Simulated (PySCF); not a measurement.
**NMR shielding calculation of C4H10Si**

C4H10Si, SMILES C=CCC[SiH3], computed with common gauge origin OPBE/6-311+G(2d,p) NMR shielding, non-relativistic, gas phase (PySCF 2.14.0).

Some settings of this run were made unusual or wrong on purpose. The geometry comes from this level: GFN2-xTB.

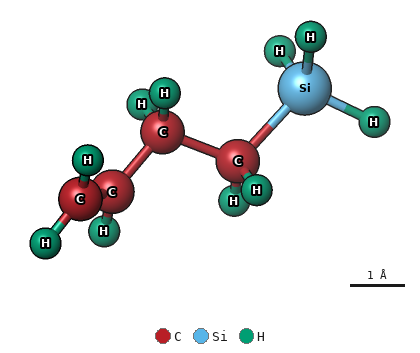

The structure as given in the input (ball-and-stick view, seen at a tilt).

### Input
```
{"job": {"kind": "nmr", "xc": "OPBE", "basis": "6-311+G(2d,p)", "pop": true, "gauge": [0, 0, 0], "scf": {"max_cycle": 76}}, "charge": 0, "multiplicity": 1}
C      2.588109     0.262978    -0.633260
C      1.727405    -0.225412     0.239732
C      0.388221     0.368149     0.538973
C     -0.733998    -0.598546     0.148160
Si    -2.471752     0.085090     0.504488
H      2.382214     1.165260    -1.186531
H      3.535105    -0.210539    -0.830525
H      1.956701    -1.136183     0.779659
H      0.319596     0.583002     1.609393
H      0.271843     1.309030    -0.002210
H     -0.589219    -1.540585     0.681981
H     -0.637418    -0.831749    -0.914587
H     -3.463807    -0.912394     0.099381
H     -2.602573     0.363238     1.936637
H     -2.674839     1.326651    -0.245032
```

The first line tells a small driver script what to run in PySCF; the rest is the geometry in Å.

Launched with:
```bash
OMP_NUM_THREADS=1 python <driver script> task.json out
```

### What the program printed
```
final grid: 110480 points
cycle   1  E = -447.7730082268  dE =  1.110e-01  |g| = 5.012e-01  |ddm| = 3.239e+00
cycle   2  E = -447.6871085945  dE =  8.590e-02  |g| = 7.383e-01  |ddm| = 1.611e+00
cycle   3  E = -447.8434702719  dE = -1.564e-01  |g| = 8.422e-02  |ddm| = 1.139e+00
cycle   4  E = -447.8442869008  dE = -8.166e-04  |g| = 6.794e-02  |ddm| = 1.645e-01
cycle   5  E = -447.8454999666  dE = -1.213e-03  |g| = 1.604e-02  |ddm| = 6.063e-02
cycle   6  E = -447.8455669839  dE = -6.702e-05  |g| = 5.285e-03  |ddm| = 2.429e-02
cycle   7  E = -447.8455739156  dE = -6.932e-06  |g| = 9.539e-04  |ddm| = 5.689e-03
cycle   8  E = -447.8455741357  dE = -2.201e-07  |g| = 2.924e-04  |ddm| = 1.979e-03
cycle   9  E = -447.8455741566  dE = -2.092e-08  |g| = 8.101e-05  |ddm| = 5.712e-04
cycle  10  E = -447.8455741583  dE = -1.619e-09  |g| = 2.913e-05  |ddm| = 1.267e-04
cycle  11  E = -447.8455741584  dE = -1.912e-10  |g| = 6.744e-06  |ddm| = 3.808e-05
converged SCF energy = -447.8455741584

GIAO shielding tensors (ppm)
atom      isotropic    diamagn.    paramagn.     s11        s22        s33       span
  0 C       82.040     293.120    -211.080    -16.577     96.950    165.748    182.325
  1 C       65.716     394.471    -328.755    -37.768     56.824    178.092    215.861
  2 C      181.349     431.555    -250.205    170.090    183.386    190.572     20.482
  3 C      218.134     436.528    -218.393    179.563    231.564    243.276     63.713
  4 Si     424.346     917.502    -493.156    395.662    403.869    473.507     77.845
  5 H       29.786      41.813     -12.027     10.488     30.382     48.487     37.999
  6 H       10.508     -93.239     103.748     -2.431      2.211     31.745     34.177
  7 H       29.248      37.788      -8.540     15.601     29.686     42.458     26.856
  8 H       41.259      73.789     -32.531     21.404     42.193     60.180     38.775
  9 H       48.229     122.097     -73.868     30.795     50.392     63.498     32.704
 10 H       46.025      80.503     -34.478     20.513     48.192     69.369     48.856
 11 H       53.288     124.180     -70.893     29.038     58.898     71.928     42.890
 12 H       -8.044     -61.464      53.420    -47.547    -28.776     52.191     99.738
 13 H       10.699      -9.843      20.542    -32.643     -0.798     65.537     98.180
 14 H       25.115      32.332      -7.217    -20.234     20.291     75.287     95.521
```

### Outcome

```csv
quantity,value
outcome,converged
total energy,−447.845574 hartree
HOMO,−6.30 eV
LUMO,−0.73 eV
dipole moment,0.42 D
"isotropic shielding, C",65.7 to 218.1 ppm
"isotropic shielding, Si",424.3 ppm
"isotropic shielding, H",−8.0 to 53.3 ppm
hardware,"1 CPU thread, shared host"
wall time,75 s
peak memory,0.6 GiB
```

Some settings of this run were drawn to be unusual or wrong; see gauge = [0, 0, 0]. It converged; results that depend on the unusual settings are not reference values.

Hardware: one thread of AMD EPYC. The machine was shared with other jobs.
